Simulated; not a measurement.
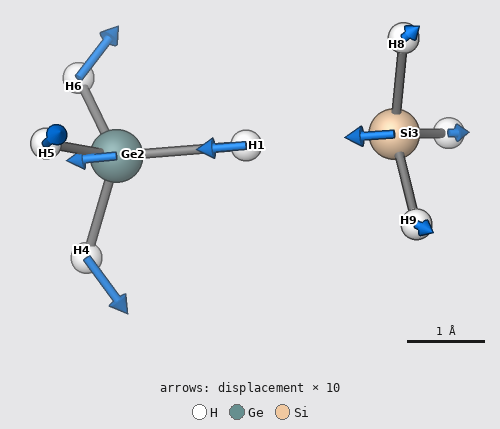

This is a constrained relaxation of GeSiH₇ (multiplicity 2). The starting structure is drawn; blue arrows show the displacements, 10 times their true length. The two geometries are superimposed by the best rigid fit.

The picture is a ball-and-stick view, seen at a tilt.

The reaction that was planned forms H1–Si3 and breaks H1–Ge2 (atoms numbered from 1 in input order).

The calculation used UKS PBE0-D4/def2-SVP. Settings: held fixed: the distance between atoms 1 (H) and 3 (Si), the distance between atoms 1 (H) and 2 (Ge), counting from 1; force threshold 0.04 eV/Å; at most 150 steps.

What did the optimiser do to the structure, and how much energy did it gain?

Answer. Over 2 geometry steps the energy falls by 0.164 eV. The largest force component left free by the constraints goes from 0.81 to 0.034 eV/Å. An H atom moves most after the best rigid fit: 0.096 Å. Largest moves by element: H 0.096 Å, Ge 0.068 Å, Si 0.068 Å. Near-neighbour distances that change, for instance: H–Si 1.454 → 1.497 Å, Ge–H 1.504 → 1.540 Å. Among the angles between lasting bonds that change: H–Ge–H 104.4° → 109.8°, H–Ge–H 114.1° → 109.1°, H–Si–H 113.2° → 110.3°. Cost: 7.5 s on 4 threads of Intel Xeon Platinum 8259CL @ 2.50GHz, with other jobs on the host.
